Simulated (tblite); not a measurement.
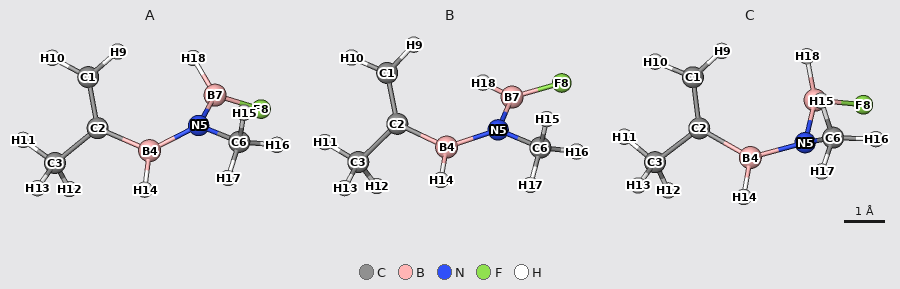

3 geometries from one relaxation of C$_{4}$H$_{10}$B$_{2}$FN, in shuffled order. A ball-and-stick model, seen at a tilt.

Theory: GFN2-xTB geometry optimisation, gas phase (tblite 0.8.0). 

> Order the frames from highest to lowest energy.

C, A, B. They are steps 0, 23, 73, at +45.3 kcal/mol, +9.46 kcal/mol relative to the last. The energy falls by 45.3 kcal/mol in 73 geometry steps. The largest move after the best rigid fit is that of H18, 1.30 Å. Largest moves by element: H 1.30 Å, F 1.04 Å, N 0.50 Å, B 0.42 Å, C 0.32 Å. Among the contacts that change: B7–F8 1.466 → 1.330 Å, N5–B7 1.483 → 1.414 Å, B4–N5 1.482 → 1.418 Å, C6–H15 1.126 → 1.092 Å. Among the angles between lasting bonds that change: B4–N5–C6 108.8° → 118.7°, C2–C1–H10 116.5° → 122.3°, B4–N5–B7 118.6° → 124.2°.

Timing: the GFN2-xTB geometry optimisation behind this (18 atoms in its input) needed 0.47 s on one thread of Arm Neoverse V1, with a peak memory of 0.18 GiB. The host was shared with other jobs.
